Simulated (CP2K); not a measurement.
# C4H6S (SMILES C1=CSCC1): Pade/SZV-MOLOPT-SR-GTH (core potential)

Aim: the vertical singlet–triplet gap of C4H6S at Pade/SZV-MOLOPT-SR-GTH (core potential), from 2 runs. 

Program for the calculation: CP2K 2026.2.

1 further run of the same task is left out (it didn't finish).

### 1 The system as given

C4H6S: 11 atoms, total charge 0, spin state singlet. As SMILES, `C1=CSCC1`. The shape is that of a PBE0-D4/def2-TZVP optimisation. This is one conformer, not always the lowest.

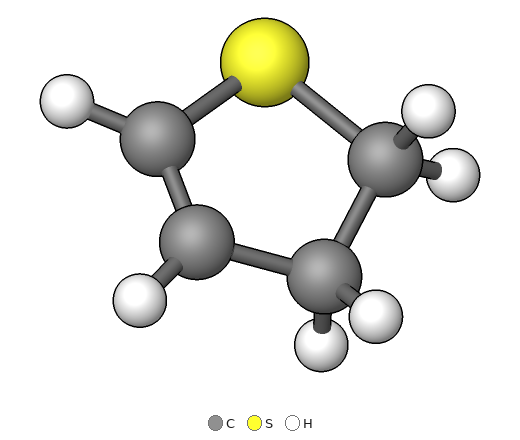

The structure, seen from a chosen angle (carbon grey, sulfur yellow, hydrogen white).

### 2 A single-point energy at Pade/SZV-MOLOPT-SR-GTH (core potential)

File mol.inp:

```
&GLOBAL
    PROJECT mol
    RUN_TYPE ENERGY
    PRINT_LEVEL MEDIUM
&END GLOBAL
&FORCE_EVAL
    METHOD Quickstep
    &DFT
        BASIS_SET_FILE_NAME BASIS_MOLOPT
        POTENTIAL_FILE_NAME GTH_POTENTIALS
        CHARGE 0
        MULTIPLICITY 1
        # Quickstep
        &QS
            METHOD GPW
            EPS_DEFAULT 1.0E-10
        &END QS
        &MGRID
            CUTOFF 400
            REL_CUTOFF 50
            NGRIDS 4
        &END MGRID
        &POISSON
            PERIODIC NONE
            POISSON_SOLVER MULTIPOLE
        &END POISSON
        # self-consistent field
        &SCF
            SCF_GUESS ATOMIC
            EPS_SCF 1.0E-06
            MAX_SCF 80
            ADDED_MOS 5
            &DIAGONALIZATION
                ALGORITHM STANDARD
            &END DIAGONALIZATION
            &MIXING
                METHOD DIRECT_P_MIXING
                ALPHA 0.4
            &END MIXING
        &END SCF
        &XC
            &XC_FUNCTIONAL PADE
            &END XC_FUNCTIONAL
        &END XC
        &PRINT
            &MOMENTS
                PERIODIC F
                REFERENCE COM
                MAX_MOMENT 1
            &END MOMENTS
            &MO ON
                ENERGIES T
                OCCUPATION_NUMBERS T
                NDIGITS 6
                &EACH
                    QS_SCF 0
                &END EACH
                ADD_LAST NUMERIC
            &END MO
            &HIRSHFELD OFF
            &END HIRSHFELD
        &END PRINT
    &END DFT
    # atoms, cell and kinds
    &SUBSYS
        &CELL
            ABC [angstrom] 10.8 11.1 9.9
            PERIODIC NONE
        &END CELL
        &COORD
            C      5.485550     6.656850     4.735300
            C      6.471750     6.357650     5.575100
            S      6.425750     4.733150     6.221400
            C      4.726750     4.522250     5.594500
            C      4.556050     5.515150     4.446200
            H      5.402250     7.614450     4.236300
            H      7.287650     7.008150     5.861200
            H      4.581750     3.485550     5.293200
            H      4.040650     4.751750     6.412900
            H      4.830650     5.054750     3.487100
            H      3.512350     5.828550     4.360600
        &END COORD
        &KIND C
            BASIS_SET SZV-MOLOPT-SR-GTH-q4
            POTENTIAL GTH-PADE-q4
        &END KIND
        &KIND S
            BASIS_SET SZV-MOLOPT-SR-GTH-q6
            POTENTIAL GTH-PADE-q6
        &END KIND
        &KIND H
            BASIS_SET SZV-MOLOPT-SR-GTH-q1
            POTENTIAL GTH-PADE-q1
        &END KIND
    &END SUBSYS
&END FORCE_EVAL
```

Command:

```
$ OMP_NUM_THREADS=1 cp2k.psmp -i mol.inp > mol.out 2>&1
```

Output:

```text
CP2K| version string:                                       CP2K version 2026.2
 CP2K| Input file name                                                   mol.inp

 GLOBAL| Basis set file name                                        BASIS_MOLOPT
 GLOBAL| Potential file name                                      GTH_POTENTIALS
 GLOBAL| Coordinate file name                                      __STD_INPUT__
 GLOBAL| Method name                                                        CP2K
 GLOBAL| Project name                                                        mol
 GLOBAL| Run type                                                         ENERGY
 GLOBAL| FFT library                                                       FFTW3
 GLOBAL| Diagonalization library                                       ScaLAPACK
 GLOBAL| Global print level                                               MEDIUM
 GLOBAL| Total number of message passing processes                             1
 GLOBAL| Number of threads for this process                                    1
 GLOBAL| CPU model name                                                  UNKNOWN

 CELL| Volume [angstrom^3]:                                          1186.812000
 CELL| Vector a [angstrom]:      10.800     0.000     0.000   |a| =    10.800000
 CELL| Vector b [angstrom]:       0.000    11.100     0.000   |b| =    11.100000
 CELL| Vector c [angstrom]:       0.000     0.000     9.900   |c| =     9.900000
 CELL| Angle (b,c), alpha [degree]:                                    90.000000
 CELL| Angle (a,c), beta  [degree]:                                    90.000000
 CELL| Angle (a,b), gamma [degree]:                                    90.000000
 CELL| Numerically orthorhombic:                                             YES
 CELL| Periodicity                                                          NONE

 GENERATE|  Preliminary Number of Bonds generated:                             0
 GENERATE|  Achieved consistency in connectivity generation.

 PW_GRID| Information for grid number                                          1
 PW_GRID| Cutoff [a.u.]                                                     25.8
 PW_GRID| spherical cutoff:                                                   NO
 PW_GRID|   Bounds   1              0      49                Points:          50
 PW_GRID|   Bounds   2              0      49                Points:          50
 PW_GRID|   Bounds   3              0      49                Points:          50
 PW_GRID| Volume element (a.u.^3)  0.6407E-01     Volume (a.u.^3)      8009.0045
 PW_GRID| Grid span                                                    HALFSPACE

 DFT| Spin restricted Kohn-Sham (RKS) calculation                            RKS
 DFT| Multiplicity                                                             1
 DFT| Number of spin states                                                    1
 DFT| Charge                                                                   0
 DFT| Self-interaction correction (SIC)                                       NO
 DFT| Cutoffs: density                                              1.000000E-10
 DFT|          gradient                                             1.000000E-10
 DFT|          tau                                                  1.000000E-10
 DFT|          cutoff_smoothing_range                               0.000000E+00
 DFT| XC density smoothing                                                  NONE
 DFT| XC derivatives                                                          PW

 FUNCTIONAL| PADE:

 QS| Method:                                                                 GPW
 QS| Density plane wave grid type                        NON-SPHERICAL FULLSPACE
 QS| Number of grid levels:                                                    4
 QS| Density cutoff [a.u.]:                                                200.0
 QS| Multi grid cutoff [a.u.]: 1) grid level                               200.0
 QS|                           2) grid level                                66.7
 QS|                           3) grid level                                22.2
 QS|                           4) grid level                                 7.4
 QS| Grid level progression factor:                                          3.0
 QS| Relative density cutoff [a.u.]:                                        25.0
 QS| Interaction thresholds: eps_pgf_orb:                                1.0E-05
 QS|                         eps_filter_matrix:                          0.0E+00
 QS|                         eps_core_charge:                            1.0E-12
 QS|                         eps_rho_gspace:                             1.0E-10
 QS|                         eps_rho_rspace:                             1.0E-10
 QS|                         eps_gvg_rspace:                             1.0E-05
 QS|                         eps_ppl:                                    1.0E-02
 QS|                         eps_ppnl:                                   1.0E-07

 ATOMIC KIND INFORMATION

  1. Atomic kind: C                                     Number of atoms:       4

     Orbital Basis Set                                      SZV-MOLOPT-SR-GTH-q4

       Number of orbital shell sets:                                           1
       Number of orbital shells:                                               2
       Number of primitive Cartesian functions:                                5
[... 128 lines left out ...]
  Step     Update method      Time    Convergence         Total energy    Change
[... 1 line left out ...]
  Decoupling Energy:                                               0.0000058045
[... 1 line left out ...]
  Decoupling Energy:                                               0.0000514187
[... 1 line left out ...]
  Decoupling Energy:                                               0.0000159568
[... 1 line left out ...]
  Decoupling Energy:                                               0.0000204743
[... 1 line left out ...]
  Decoupling Energy:                                               0.0000161373
[... 1 line left out ...]
  Decoupling Energy:                                               0.0000172950
[... 1 line left out ...]
  Decoupling Energy:                                               0.0000165571
[... 1 line left out ...]
  Decoupling Energy:                                               0.0000169106
[... 1 line left out ...]
  Decoupling Energy:                                               0.0000169482
[... 1 line left out ...]
  Decoupling Energy:                                               0.0000169876
[... 1 line left out ...]
  Decoupling Energy:                                               0.0000169565
[... 1 line left out ...]
  Decoupling Energy:                                               0.0000169599
[... 1 line left out ...]
  Decoupling Energy:                                               0.0000169608
[... 1 line left out ...]
  Decoupling Energy:                                               0.0000169604
[... 2 lines left out ...]
  *** SCF run converged in    14 steps ***

  Electronic density on regular grids:        -27.9999999997        0.0000000003
  Core density on regular grids:               27.9999999975       -0.0000000025
  Total charge density on r-space grids:       -0.0000000022
  Total charge density g-space grids:          -0.0000000022

  Overlap energy of the core charge distribution:               0.00000591335950
  Self energy of the core charge distribution:                -84.39839132325886
  Core Hamiltonian energy:                                     26.31927733758378
  Hartree energy:                                              33.25467112676752
  Exchange-correlation energy:                                -11.42058743973496

  Total energy:                                               -36.24502438528302

 MO| EIGENVALUES AND OCCUPATION NUMBERS
 MO|
 MO|  Index      Eigenvalue [a.u.]        Eigenvalue [eV]             Occupation
 MO|      1              -0.741664             -20.181708               2.000000
 MO|      2              -0.620960             -16.897177               2.000000
 MO|      3              -0.606818             -16.512360               2.000000
[... 15 lines of this table left out ...]
 MO|     19               0.378596              10.302128               0.000000
 MO| Sum:                                                              28.000000
 MO| E(Fermi):           -0.081824 a.u.         -2.226535 eV
 MO| Band gap:            0.159093 a.u.          4.329136 eV

 !-----------------------------------------------------------------------------!
                     Mulliken Population Analysis

 #  Atom  Element  Kind  Atomic population                           Net charge
       1     C        1          4.158889                             -0.158889
       2     C        1          4.258460                             -0.258460
       3     S        2          5.747869                              0.252131
[... 7 lines of this table left out ...]
      11     H        3          0.876935                              0.123065
 # Total charge                             28.000000                  0.000000

 !-----------------------------------------------------------------------------!

 ELECTRIC/MAGNETIC MOMENTS
  Reference Point [Bohr]             10.77044969     10.14770471     10.39244001
  Charges
    Electronic=    -28.00000000    Core=    28.00000000    Total=     0.00000000
  Dipoles are based on the traditional operator.
  Dipole moment [Debye]
    X= -0.4686386E+00 Y= -0.5521789E+00 Z= -0.3493376E-01  Total=      0.7250821

 ENERGY| Total FORCE_EVAL ( QS ) energy [hartree]            -36.245024385283017

 MEMORY| Estimated peak process memory [MiB]                                 787

 -------------------------------------------------------------------------------
 ----                             MULTIGRID INFO                            ----
 -------------------------------------------------------------------------------
 count for grid        1:           1542          cutoff [a.u.]          200.00
 count for grid        2:           1196          cutoff [a.u.]           66.67
 count for grid        3:            616          cutoff [a.u.]           22.22
 count for grid        4:            190          cutoff [a.u.]            7.41
 total gridlevel count  :           3544

 -------------------------------------------------------------------------------
 -                                                                             -
 -                                T I M I N G                                  -
 -                                                                             -
 -------------------------------------------------------------------------------
 SUBROUTINE                       CALLS  ASD         SELF TIME        TOTAL TIME
                                MAXIMUM       AVERAGE  MAXIMUM  AVERAGE  MAXIMUM
 CP2K                                 1  1.0    0.047    0.047    8.847    8.847
 qs_energies                          1  2.0    0.000    0.000    8.364    8.364
 scf_env_do_scf                       1  3.0    0.000    0.000    7.920    7.920
 scf_env_do_scf_inner_loop           14  4.0    0.001    0.001    7.920    7.920
 fft_wrap_pw1pw2                    146  9.2    0.002    0.002    5.656    5.656
 fft_wrap_pw1pw2_200                 59  9.9    0.423    0.423    5.260    5.260
 qs_ks_update_qs_env                 14  5.0    0.000    0.000    4.703    4.703
 rebuild_ks_matrix                   14  6.0    0.000    0.000    4.702    4.702
 qs_ks_build_kohn_sham_matrix        14  7.0    0.002    0.002    4.702    4.702
 qs_rho_update_rho_low               15  5.0    0.000    0.000    3.467    3.467
 calculate_rho_elec                  15  6.0    0.103    0.103    3.467    3.467
 density_rs2pw                       15  7.0    0.001    0.001    3.008    3.008
 fft3d_s                            147 11.2    2.961    2.961    2.969    2.969
 sum_up_and_integrate                14  8.0    0.000    0.000    2.331    2.331
 integrate_v_rspace                  14  9.0    0.001    0.001    2.302    2.302
 -------------------------------------------------------------------------------

 -------------------------------------------------------------------------------
```

Run time: 9.3 s. Hardware: 1 thread of Arm Neoverse V1, shared host; peak memory 0.8 GiB.

(Part 1 of 2 ends here.)
